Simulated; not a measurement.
# The perfect zigzag MoS2 nanoribbon (N = 3, bare edges), part 2 of 4

Wanted: the relaxed geometry and the bands of the zigzag MoS2 nanoribbon (N = 3, bare edges).

DFT PBE, plane waves, PAW; relaxation of a wire's period (the session's first sound run).

So far: The structure; The relaxed wire.

## (2) The relaxed wire (continued)

Site moment by atom:

```
atom  site moment (μB)
 Mo1            -0.354
  S2            -0.006
  S3            -0.006
 Mo4             0.029
  S5             0.000
  S6             0.000
 Mo7            -0.070
  S8            -0.098
  S9            -0.098
```

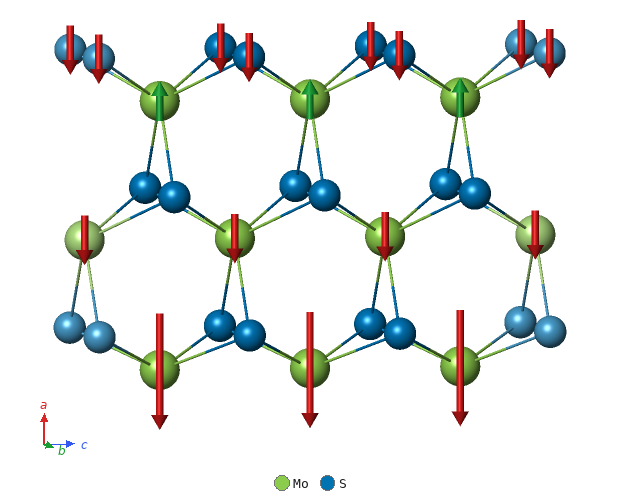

Site moment as arrows, the longest 0.354 μB. Up and down stand for the sign. Arrows give size and sign along the axis of quantisation, drawn up and down the page. Each arrow also spans its atom, so small moments look longer than they are. The two directions have two colours. 1×1×2 cells are drawn. Some periodic images of atoms are drawn too.

The cell's length comes to 3.106 Å with an absolute moment of 1.23 μB a cell.

## (3) The wire at its relaxed period

This step: DFT PBE, plane waves, PAW; channels and complex bands of a perfect wire.

At the relaxed period the Bloch states of the perfect wire are found at each energy: those that move forward count the open channels, and those that decay describe how a disturbance dies away inside the wire itself. An energy step of 0.035 eV is under the 0.039 eV that the program asks for its thermal average at 300 K.

The input, input.yaml:

```yaml
crystal:
  lattice:
    - [13.426, 0.0, 0.0]
    - [0.0, 10.12, 0.0]
    - [0.0, 0.0, 3.1058507212]
  atoms:
    - { symbol: Mo, position: [0.264940887, 0.5, 0.0], spin: -0.35 }
    - { symbol: S, position: [0.533776267, 0.654227374, 0.0] }
    - { symbol: S, position: [0.533776267, 0.345772626, 0.0] }
    - { symbol: Mo, position: [0.672153143, 0.5, 0.0] }
    - { symbol: S, position: [0.32309511, 0.657692594, 0.5] }
    - { symbol: S, position: [0.32309511, 0.342307406, 0.5] }
    - { symbol: Mo, position: [0.462876086, 0.5, 0.5], spin: -0.07 }
    - { symbol: S, position: [0.744408597, 0.650257216, 0.5], spin: -0.1 }
    - { symbol: S, position: [0.744408597, 0.349742784, 0.5], spin: -0.1 }
magnetization:
  spin_polarized: true
kpoints:
  mp_grid: { grid: [1, 1, 26] }
  band_path: { path: ["Γ", Z], npoints: 50 }
scf:
  occupations: { method: fermi_dirac, width: 0.05 }
hamiltonian:
  xc: pbe
output:
  transmission:
    e_range: [-2, 2]
    de: 0.035
    kmesh: [1, 1]
    reduced_basis: true
    leads: [[0, 0]]
  dos: { e_range: [-5, 4] }
  write_potential: true
  write_density: true
  volumetric_format: npy
  elf: true
```

On the command line:

```console
$ dft run input.yaml --threads 4 --pin off --max-ram 16384MiB --backend cpu --events-out ev --progress --plain --runs-dir out
```

Numbers of over 12 decimals in the logs are rounded to 6 here.

Log:

```text
[...]
Crystal: 9 atoms, lattice volume = 421.995 Å³
Basis set: ecut = 420 eV, 8223 PW (Γ)
Bands: 49, of which v1, the nominal top of the filled ones, is band 39 counted from 1 (38 counted from 0)
Symmetry: 4 space group operations
[...]
k-points: 14 of 26
[...]
Starting moments: Σ|m| = 0.62 μB on 4 of 9 sites
[...]
SCF iter   1: F=—  HF=-20286.703186 eV  |F-HF|=—  |Δ(HF+E_count)|=         —  Δρ=2.54e-2 (↑2.41e-2 ↓2.54e-2)  dr2=1.78e1  dr2_m=1.58e-2  M=-0.146 μB ∫|m|=0.207 μB  β_m=0.30  ethr=3.10e-3  ⟨swp⟩=9.5  Hψ=6679  notcnv=0
[...]
SCF iter  19: F=-20284.184398 eV  HF=-20284.184398 eV  |F-HF|=4.09e-9  |Δ(HF+E_count)|=  3.42e-10  Δρ=4.24e-7 (↑4.24e-7 ↓3.52e-7)  dr2=4.76e-9  dr2_m=1.05e-10  M=-1.062 μB ∫|m|=1.234 μB  ethr=8.97e-12  ⟨swp⟩=9.6  Hψ=4923  notcnv=0
SCF 1 converged in 19 iterations: F = -20284.184398 eV  dr2 = 4.76e-9
[...]
at 1 of the mixer's solves, the last at iteration 8, it left a direction of its history that read negative out of its fit and stepped the other way along it
transmission: 8 of 48 steps passed
transmission: 12 of 48 steps passed
[...]
transmission: 48 of 48 steps passed
WARN: The output density's exchange-correlation potential varies sharply where the density is thin. Do not read a vacuum level from v_tot or v_xc, or from such a field of the output density. On a cell that repeats whose density bears no net charge and no dipole along the vacuum's axis use v_es (v_loc + v_h of the components); under efield.dipole_correction with no amplitude use v_es + v_field, which holds any externa [...]
NSCF: frozen V_eff on 51 k-points
SCF converged after 19 iterations
Magnetization: -1.0617 μB (38.4691 up, 39.5309 down)
Absolute magnetization: 1.2340 μB (∫|ρ↑−ρ↓|, with the PAW one-centre terms)
[...]
Per-site moments (μB) at R_I (Å): [(-0.354455, 0.973354), (-0.00597843, 0.989462), (-0.00597843, 0.989462), (0.028770, 0.981794), (-0.000348545, 0.973354), (-0.000348545, 0.973354), (-0.070344, 0.989462), (-0.097643, 0.981794), (-0.097643, 0.981794)]
Free energy (F): -20284.184398 eV
[...]
Internal energy: -20284.146777 eV  (E = F + TS)
E sigma→0 (E₀):  -20284.165588 eV
Entropy (-TS):   -0.037620 eV (-4.180 meV/atom)
Fermi energy:    0.810720 eV
[...]
--- Band table (eV; the first three rows and the last of 28) ---
  k-point 0 ↑: bands = [... 35 lower, -0.0383, 0.0264, 0.2994, 0.6536, 0.8751, 1.1703, 2.6363, 2.7183, ... 6 higher]
  k-point 1 ↑: bands = [... 35 lower, -0.0860, 0.0211, 0.2979, 0.6560, 0.9069, 1.1691, 2.6033, 2.7203, ... 6 higher]
  k-point 2 ↑: bands = [... 35 lower, -0.1916, -0.0062, 0.2881, 0.6485, 1.0066, 1.1700, 2.5478, 2.7024, ... 6 higher]
  k-point 13 ↓: bands = [... 35 lower, -0.6603, 0.2561, 0.6823, 0.7036, 0.9433, 1.0250, 1.9356, 2.8298, ... 6 higher]
--- Transmission ---
  basis      : 1189 plane waves across, 4 finite elements along
  points     : 1, standing for a mesh of 1 x 1
  filling    : by the input's occupations and mesh, since the crystals that have channels conduct as metals do. If one of these is a semiconductor, that mesh has misplaced its level
  energies   : 115 from -2.000000 to 1.990000 eV about the Fermi level, 0.035000 eV apart; the leads are filled to 0.000000 eV, and channels, transmission and decay are at -0.005000 eV
  crystal 0  : Mo3S6, at the sites [0, 0], period 3.1059 Å: whole cells are its period
    offset         : up to 0.0000 Å between an atom of the period and one for which it stands
    filled         : 5.4 meV over the level at which it is neutral
    channels       : 2.000000e0 up, 2.000000e0 down
    conductance    : 1.1699e14 S/m² at 300 K; may be off by some 0.0 % by where its bands' edges are placed, 0.2 % from the distance to neutral
```

Run time: 8.8 min. Hardware: 4 threads of Intel Xeon Platinum 8375C at 2.90GHz (Ice Lake), shared host; peak memory 3.2 GiB.

This step gave:

| Property | Result |
| --- | --- |
| energy at zero smearing | -20284.1656 eV |
| channels at the energy nearest the Fermi level, spin up | 2 |
| channels at the energy nearest the Fermi level, spin down | 2 |
| conductance of the lead as this run defines it | 2.052 G₀ |
| band gap | 0 eV |

Open channels of the lead against energy, zero at the Fermi level:

```
energy (eV)  spin up  spin down
     -2.000        5          5
     -1.510        4          6
     -0.985        1          3
     -0.495        2          1
     -0.005        2          2
      0.485        3          2
      1.010        2          2
      1.500        2          1
```

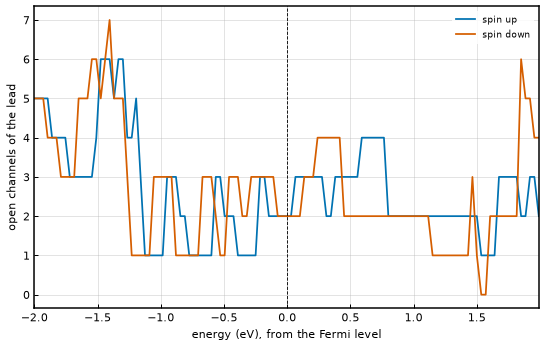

Open channels of the lead against energy.

Spin up; the slowest values at each energy, most degenerate partners merged, listed up to 1.5 1/Å. The Im kz of the slowest decaying states by energy, zero at the Fermi level:

```
energy (eV)  decay 1 (Å⁻¹)  decay 2 (Å⁻¹)  decay 3 (Å⁻¹)  decay 4 (Å⁻¹)
     -2.000         0.0271         0.0843          0.111          0.231
     -1.510         0.0313          0.105          0.247          0.283
     -0.985         0.0704         0.0926          0.161          0.239
     -0.495          0.139          0.229          0.263          0.269
     -0.005         0.0809          0.140          0.214          0.264
      0.485          0.168          0.205          0.313          0.325
      1.010          0.214          0.311          0.316          0.318
      1.500          0.223          0.245          0.272          0.303
```

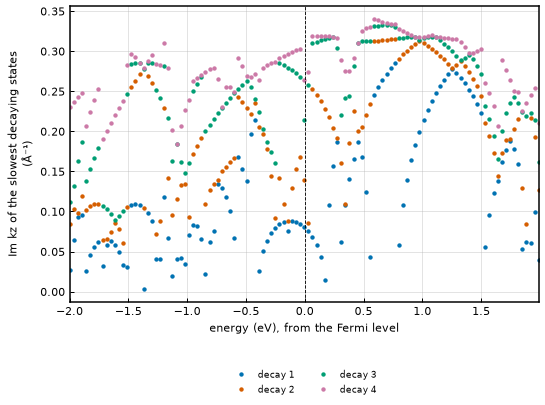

Im kz of the slowest decaying states, plotted against energy.

Spin down; the slowest values at each energy, most degenerate partners merged, listed up to 1.5 1/Å. Table of Im kz of the slowest decaying states by energy, zero at the Fermi level:

```
energy (eV)  decay 1 (Å⁻¹)  decay 2 (Å⁻¹)  decay 3 (Å⁻¹)  decay 4 (Å⁻¹)
    -2.0000         0.0934          0.103          0.139          0.234
    -1.7550         0.0567         0.0609         0.0770          0.208
    -1.5100         0.0802          0.270          0.280          0.282
    -1.2650         0.0253          0.153          0.235          0.256
    -0.9850          0.142          0.173          0.241          0.260
    -0.7400         0.0956          0.129          0.200          0.229
    -0.4950         0.0687          0.109          0.131          0.213
    -0.2500          0.122          0.186          0.255          0.277
    -0.0050          0.104          0.169          0.220          0.244
     0.2400          0.286          0.291          0.322          0.336
     0.4850          0.113          0.311          0.315          0.332
     0.7650          0.240          0.324          0.328          0.335
     1.0100          0.285          0.309          0.320          0.329
     1.2550          0.147          0.266          0.278          0.303
     1.5000         0.0403          0.226          0.231          0.237
     1.7450          0.151          0.163          0.195          0.250
```

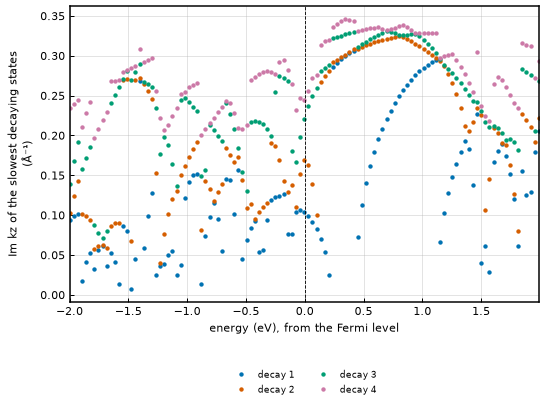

Im kz of the slowest decaying states against energy.

Electronic bands along the path, in eV, zero at the Fermi level:

```
point  up 38  up 39  up 40  up 41  down 38  down 39  down 40  down 41
    Γ  -0.51  -0.16   0.06   0.36    -0.59    -0.38    -0.30    -0.14
    Z   0.17   0.17   0.29   0.56    -0.13    -0.11     0.13     0.21
```

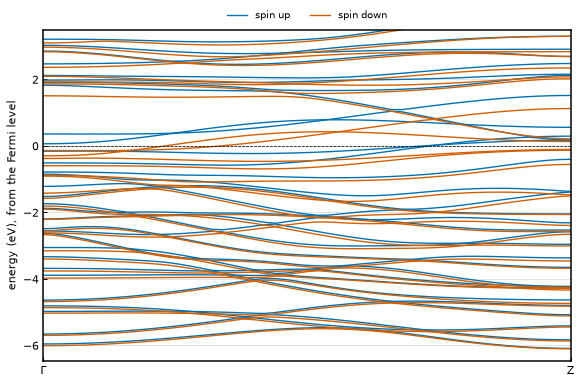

Electronic bands along the path; the two colours are the two spins.

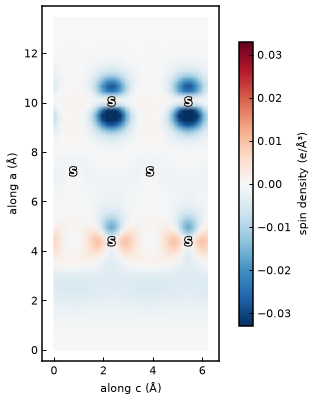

Spin density in the ca plane at fractional y = 0.342, with atoms of S within 0.2 Å of it. The map starts off the cell's origin, so that atoms lie inside it.

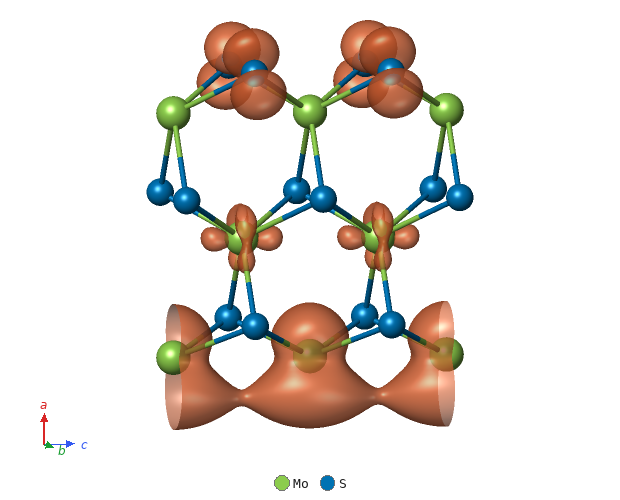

Surface of spin density = −0.026 e/Å³, which holds about 50 % of the integral of its size. 1×1×2 cells are drawn.

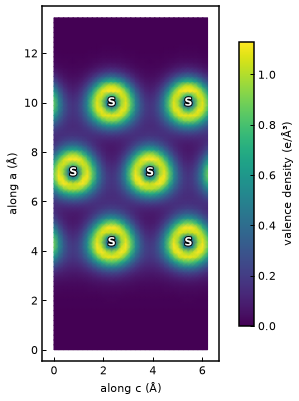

Valence density in the ca plane at fractional y = 0.342, with atoms of S within 0.2 Å of it. It is the smooth field of the valence electrons, not physical close to the nuclei. The map starts off the cell's origin, so that atoms lie inside it.

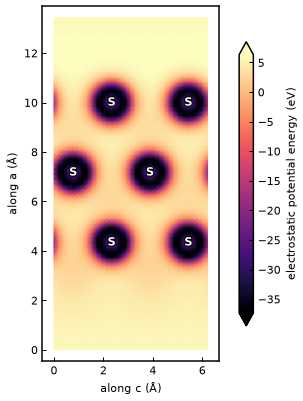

Electrostatic potential energy in the ca plane at fractional y = 0.342, with atoms of S within 0.2 Å of it. With pseudopotentials it is smooth inside the atoms' cores, unlike the true potential. The map starts off the cell's origin, so that atoms lie inside it.

By hand: the program gives 1.1699 × 10^14 S/m² over the cell's cross-section of 135.87 Å² = 1.359 × 10^-18 m², so one cell conducts 1.590 × 10^-4 S. Divided by G0 = 2e²/h = 7.748 × 10^-5 S this is 2.05 G0, a resistance of 6.29 kΩ.

At the computed energy nearest the Fermi level there are 2 spin-up and 2 spin-down channels, and the thermal average gives 2.05 G₀.

## (4) Another level of theory, level LDA, cutoff 420 eV

This step: DFT LDA, plane waves, PAW; bands of a perfect wire at the PBE geometry.

The atoms stay at the PBE geometry and the functional changes. At fixed atoms LDA and the gradient-corrected functionals usually give like bands; this run checks that. Against the first PBE run of this kind, the mesh along the wire has 20 points against 26.

Changes to input.yaml since step 3:

```diff
@@ -18,3 +18,3 @@
 kpoints:
-  mp_grid: { grid: [1, 1, 26] }
+  mp_grid: { grid: [1, 1, 20] }
   band_path: { path: ["Γ", Z], npoints: 50 }
@@ -23,14 +23,2 @@
 hamiltonian:
-  xc: pbe
-output:
-  transmission:
-    e_range: [-2, 2]
-    de: 0.035
-    kmesh: [1, 1]
-    reduced_basis: true
-    leads: [[0, 0]]
-  dos: { e_range: [-5, 4] }
-  write_potential: true
-  write_density: true
-  volumetric_format: npy
-  elf: true
+  xc: lda
```

Log:

```text
[...]
Crystal: 9 atoms, lattice volume = 421.995 Å³
Basis set: ecut = 420 eV, 8223 PW (Γ)
Bands: 49, of which v1, the nominal top of the filled ones, is band 39 counted from 1 (38 counted from 0)
Symmetry: 4 space group operations
[...]
k-points: 11 of 20
[...]
Starting moments: Σ|m| = 0.62 μB on 4 of 9 sites
[...]
SCF iter   1: F=—  HF=-19752.382990 eV  |F-HF|=—  |Δ(HF+E_count)|=         —  Δρ=2.57e-2 (↑2.42e-2 ↓2.57e-2)  dr2=1.78e1  dr2_m=2.00e-2  M=-0.088 μB ∫|m|=0.130 μB  β_m=0.30  ethr=3.10e-3  ⟨swp⟩=9.7  Hψ=5338  notcnv=0
[...]
SCF iter  22: F=-19749.127499 eV  HF=-19749.127499 eV  |F-HF|=3.57e-10  |Δ(HF+E_count)|=  2.55e-11  Δρ=1.66e-7 (↑1.55e-7 ↓1.66e-7)  dr2=5.12e-10  dr2_m=1.83e-11  M=-0.517 μB ∫|m|=0.548 μB  ethr=2.77e-12  ⟨swp⟩=9.7  Hψ=3795  notcnv=0
SCF 1 converged in 22 iterations: F = -19749.127499 eV  dr2 = 5.12e-10
[...]
SCF converged after 22 iterations
Magnetization: -0.5175 μB (38.7413 up, 39.2587 down)
Absolute magnetization: 0.5480 μB (∫|ρ↑−ρ↓|, with the PAW one-centre terms)
[...]
Per-site moments (μB) at R_I (Å): [(-0.204624, 0.973354), (-0.00378421, 0.989462), (-0.00378421, 0.989462), (0.00036854, 0.981794), (-0.00481744, 0.973354), (-0.00481744, 0.973354), (-0.046519, 0.989462), (-0.000551989, 0.981794), (-0.000551989, 0.981794)]
Free energy (F): -19749.127499 eV
[...]
Internal energy: -19749.072720 eV  (E = F + TS)
E sigma→0 (E₀):  -19749.100110 eV
Entropy (-TS):   -0.054778 eV (-6.086 meV/atom)
Fermi energy:    0.594407 eV
[...]
--- Band table (eV; the first three rows and the last of 22) ---
  k-point 0 ↑: bands = [... 35 lower, -0.2362, -0.2080, 0.0684, 0.3618, 0.5174, 0.7994, 2.3637, 2.4662, ... 6 higher]
  k-point 1 ↑: bands = [... 35 lower, -0.3257, -0.2111, 0.0665, 0.3644, 0.5737, 0.7965, 2.3211, 2.4582, ... 6 higher]
  k-point 2 ↑: bands = [... 35 lower, -0.4545, -0.2617, 0.0477, 0.3387, 0.7448, 0.8043, 2.2593, 2.4244, ... 6 higher]
  k-point 10 ↓: bands = [... 35 lower, -0.8220, 0.1213, 0.5816, 0.6559, 0.7463, 0.7818, 1.7767, 2.6554, ... 6 higher]
```

Wall time 34 s (4 threads); peak memory 1.5 GiB; 2.2 min of CPU time.

Numbers from this step:

* energy at zero smearing: -19749.1001 eV
* total moment: -0.5175 μB
* absolute moment: 0.5480 μB

The electronic bands at the labelled points (eV, zero at the Fermi level):

```
point  up 38  up 39  up 40  up 41  down 38  down 39  down 40  down 41
    Γ  -0.53  -0.23  -0.08   0.20    -0.56    -0.28    -0.20    -0.07
    Z   0.06   0.15   0.20   0.38    -0.01     0.06     0.15     0.19
```

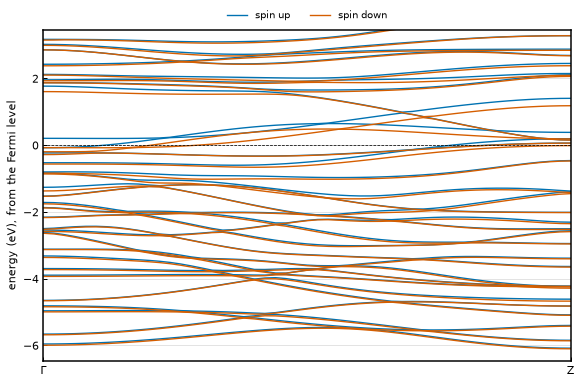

Electronic bands along the path; the two colours are the two spins.

Site moment by atom:

```
atom  site moment (μB)
 Mo1            -0.205
  S2            -0.004
  S3            -0.004
 Mo4             0.000
  S5            -0.005
  S6            -0.005
 Mo7            -0.047
  S8            -0.001
  S9            -0.001
```

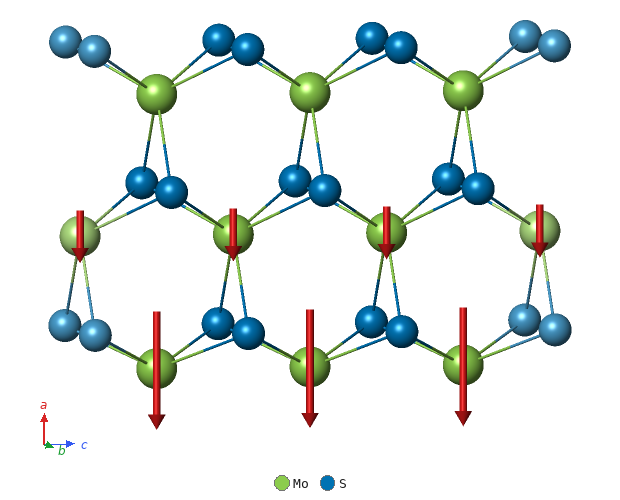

Site moment as arrows, the longest 0.205 μB. Up and down stand for the sign. Arrows give size and sign along the axis of quantisation, drawn up and down the page. Each arrow also spans its atom, so small moments look longer than they are. 1×1×2 cells are drawn. Some periodic images of atoms are drawn too.

Bands cross the Fermi level, as under PBE at the relaxed period, with an absolute moment of 0.55 μB a cell.

## (5) Levels at the same atoms, level PBEsol, cutoff 420 eV

This step: DFT PBEsol, plane waves, PAW; bands of a perfect wire at the PBE geometry.

The atoms stay at the PBE geometry and the functional changes. At fixed atoms LDA and the gradient-corrected functionals usually give like bands; this run checks that. Against the first PBE run of this kind, the mesh along the wire has 20 points against 26.

Changes to input.yaml since step 4:

```diff
@@ -23,2 +23,2 @@
 hamiltonian:
-  xc: lda
+  xc: pbesol
```

Log:

```text
[...]
Crystal: 9 atoms, lattice volume = 421.995 Å³
Basis set: ecut = 420 eV, 8223 PW (Γ)
Bands: 49, of which v1, the nominal top of the filled ones, is band 39 counted from 1 (38 counted from 0)
Symmetry: 4 space group operations
[...]
k-points: 11 of 20
[...]
Starting moments: Σ|m| = 0.62 μB on 4 of 9 sites
[...]
k-point 0 ↑: bands = [... 35 lower, -0.0699, -0.0278, 0.2480, 0.5952, 0.8052, 1.1529, 2.5967, 2.6729, ... 6 higher]
  k-point 1 ↑: bands = [... 35 lower, -0.1542, -0.0338, 0.2457, 0.5972, 0.8611, 1.1497, 2.5475, 2.6677, ... 6 higher]
  k-point 2 ↑: bands = [... 35 lower, -0.2618, -0.0812, 0.2264, 0.5745, 1.0284, 1.1538, 2.4815, 2.6327, ... 6 higher]
  k-point 10 ↓: bands = [... 35 lower, -0.7070, 0.2189, 0.6570, 0.6903, 0.8692, 0.9405, 1.8870, 2.7927, ... 6 higher]
[key lines of the parts left out:]
SCF converged after 22 iterations
Magnetization: -1.0233 μB (38.4883 up, 39.5117 down)
Free energy (F): -20005.613698 eV
Fermi energy:    0.753201 eV
```

Run time: 37 s. Hardware: 4 threads; peak memory 1.5 GiB; 2.3 min of CPU time.

Bands cross the Fermi level, as under PBE at the relaxed period, with an absolute moment of 1.16 μB a cell.

## (6) Levels at the same atoms, level r2SCAN, cutoff 500 eV

This step: DFT r2SCAN, plane waves, PAW; bands of a perfect wire at the PBE geometry.

The atoms stay at the PBE geometry and the functional changes. r2SCAN also reads the kinetic-energy density; it often gives larger moments and wider gaps than PBE, at a higher cost. Against the first PBE run of this kind, the cutoff is 500 eV against 420 and the mesh along the wire has 20 points against 26.

Changes to input.yaml since step 5:

```diff
@@ -23,2 +23,2 @@
 hamiltonian:
-  xc: pbesol
+  xc: r2scan
```

Log:

```text
[...]
Crystal: 9 atoms, lattice volume = 421.995 Å³
Basis set: ecut = 500 eV, 10751 PW (Γ), exchange–correlation on 400×300×96 points (64 copies of the dense FFT grid, shifted against one another)
Bands: 49, of which v1, the nominal top of the filled ones, is band 39 counted from 1 (38 counted from 0)
Symmetry: 4 space group operations
[...]
k-points: 11 of 20
[...]
k-point 0 ↑: bands = [... 35 lower, -0.2960, -0.1404, 0.1500, 0.5271, 0.9688, 1.3099, 2.6544, 2.7463, ... 6 higher]
  k-point 1 ↑: bands = [... 35 lower, -0.3593, -0.1591, 0.1428, 0.5266, 1.0255, 1.3081, 2.6046, 2.7602, ... 6 higher]
  k-point 2 ↑: bands = [... 35 lower, -0.3957, -0.2117, 0.1145, 0.5093, 1.1883, 1.3139, 2.5371, 2.7267, ... 6 higher]
  k-point 10 ↓: bands = [... 35 lower, -0.9337, 0.0165, 0.3623, 0.4218, 0.8843, 1.0406, 1.8096, 2.7518, ... 6 higher]
[key lines of the parts left out:]
SCF converged after 20 iterations
Magnetization: -1.2113 μB (38.3943 up, 39.6057 down)
Free energy (F): -20341.812006 eV
Fermi energy:    0.688433 eV
```

Run time: 1.9 min. Hardware: 4 threads; peak memory 2.3 GiB.

Bands cross the Fermi level, as under PBE at the relaxed period, with an absolute moment of 1.57 μB a cell.

(Continued in part 3 of 4.)

[Logs are printed without paths, hosts, clocks, repeated set-up lines and the standing remarks that a program may print on its own settings, such as how far it seeks lower states.]

[Hosts, paths, dates, database ids (printed as entryN), source tags and the programs' standing remarks are cut or masked in the printed files.]
